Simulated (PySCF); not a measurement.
## Electronic structure of C$_{7}$H$_{8}$ClFSi (SMILES C/C=C/C1=C(F)[SiH2]C=C1Cl) in real space

Input file:

```
{"job": {"kind": "nmr", "xc": "PBE0", "basis": "pcSseg-1"}, "charge": 0, "multiplicity": 1}
C      3.361264    -0.314258    -0.363010
C      1.895101    -0.562044    -0.315103
C      1.001783     0.364220     0.038339
C     -0.433395     0.193945     0.104824
C     -1.168004    -0.915945    -0.139746
F     -0.616226    -2.092960    -0.502967
Si    -3.026667    -0.650645     0.089561
C     -2.628794     1.129495     0.536127
C     -1.307633     1.322723     0.480682
Cl    -0.594676     2.854520     0.829406
H      3.879621    -1.001797     0.306058
H      3.602596     0.706649    -0.076450
H      3.736238    -0.497539    -1.370314
H      1.587713    -1.559036    -0.593222
H      1.358445     1.350694     0.305990
H     -3.774593    -0.803861    -1.155619
H     -3.572223    -1.437127     1.192904
H     -3.309308     1.919282     0.800888
```

Run with:

```sh
OMP_NUM_THREADS=1 python probes_run.py task.json out
```

Geometry: GFN2-xTB.

Method: PySCF, PBE0/pcSseg-1, SCF density, gas phase, non-relativistic.

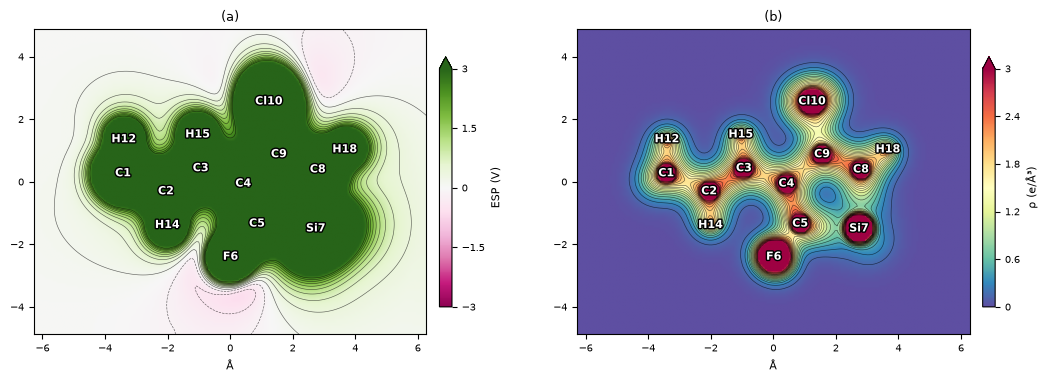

Figure 1. (a) electrostatic potential; (b) electron density on the plane of atoms C4, C9 and C8.

### Read the bonding off the picture.

The plane passes through C, F, Si, Cl and H nuclei. C–C (1.33 Å): the density is about 2.3 e/Å³ at the midpoint. C–F (1.35 Å): the density is about 2.2 e/Å³ at the midpoint, with its minimum of 1.7 e/Å³ about 0.5 Å from C. C–Cl (1.73 Å): the density is about 1.5 e/Å³ at the midpoint. C–Si (1.88 Å): the density is about 0.93 e/Å³ at the midpoint. C–H (1.08 Å): ρ is about 2 e/Å³ halfway. In this plane, outside the dense part of the molecule, the potential is most negative (−0.6 V) near F6.

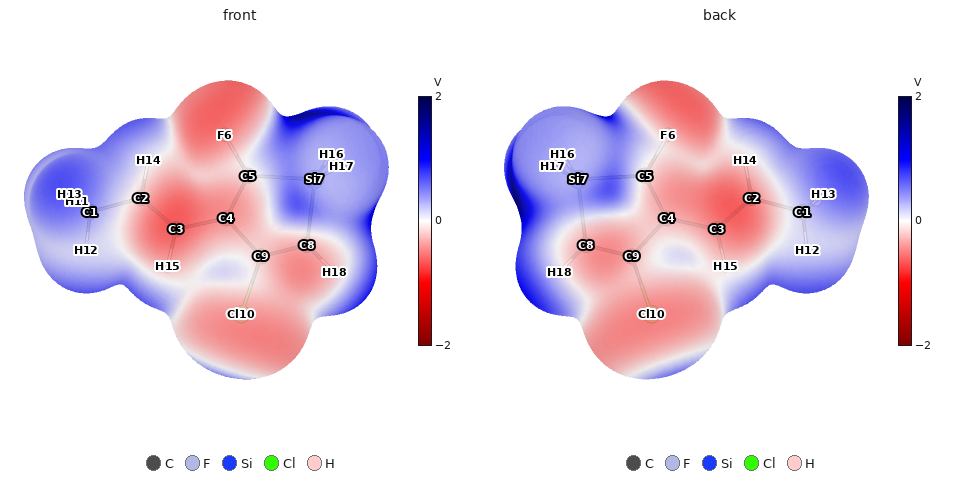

Figure 2. The molecular electrostatic potential painted on the density surface at 0.002 e/bohr³, seen from the front and from behind; the colour scale runs from red (negative) to blue (positive).

### Which sites attract a positive test charge, and which a negative one?

A positive charge is drawn to the negative regions and a negative charge to the positive ones. The most negative region (about −0.6 V) lies over C2, C3 and F6, the most positive (about +1.6 V) over Si7. Cl10 shows a σ-hole: about +0.5 V at the tip opposite its bond, against about −0.2 V on its flanks.

### How polar is the molecule by this calculation?

Its dipole moment is 0.67 D.

Run time: the PBE0/pcSseg-1 NMR shielding run behind this (18 atoms in its input) needed 2 min of wall time on one thread of Arm Neoverse N1, with a peak memory of 1.1 GiB. The host was shared with other jobs.
